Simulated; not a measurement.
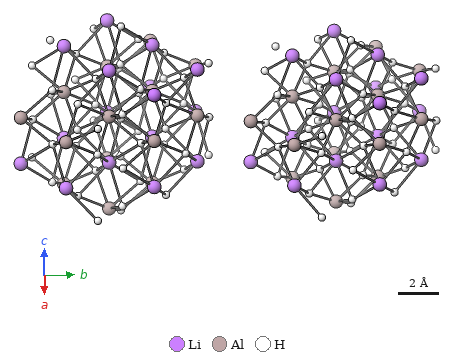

Two geometries of crystalline LiAlH4 (built on the KPrTe4 type) (coarse preliminary run), drawn at one scale. One is the start of a relaxation, the other its converged end. The picture is a ball-and-stick view of the atoms within 5.8 Å of the atom that moves most (axes of the cell of the calculation), seen from a free direction.

Level of theory: DFT PBE, scalar-relativistic, plane waves, PAW. Settings: plane-wave cutoff 420 eV; k-point mesh 4 × 4 × 4; occupations gaussian; smearing width 0.1 eV; no spin polarisation; cell and atoms relaxed; force threshold 0.04 eV/Å; at most 70 steps.

**Which of the two is the end point?**

The right one is the relaxed one. Case: KPrTe4 type (P4/nbm, No. 125). The largest moves relative to the cell, 0.24 Å, are those of H atoms. Al and Li stay in place. The volume changes by −17.2 %, with a = b 4.432 → 4.284 Å (−3.3 %), c 5.602 → 4.963 Å (−11.4 %). Near-neighbour distances that change, for instance: Al–Li 2.801 → 2.481 Å, H–Li 2.332 → 2.124 Å, Al–H 2.094 → 1.889 Å. The space group stays P4/nbm (No. 125). Over 5 accepted moves (6 points after the start) the energy falls by 153 meV per atom. Largest force component: 0.64 eV/Å at the start, 0.00051 eV/Å at the end. The pressure goes from −9.99 to −0.15 GPa. At 1 point the geometry stayed and the basis and grid were re-selected for the new cell (energy shift of 0.9 meV per atom at most each time).

The PBE cell relaxation behind this (12 atoms in its input) took 15 s (wall time) on one thread of Arm Neoverse V2, with a peak memory of 0.35 GiB. The command was `dft run input.yaml --threads 1 --pin off --max-ram 2560MiB --backend cpu --events-out ev --progress --plain --runs-dir out`. The host was shared, so the time is rough. The program was a development build.
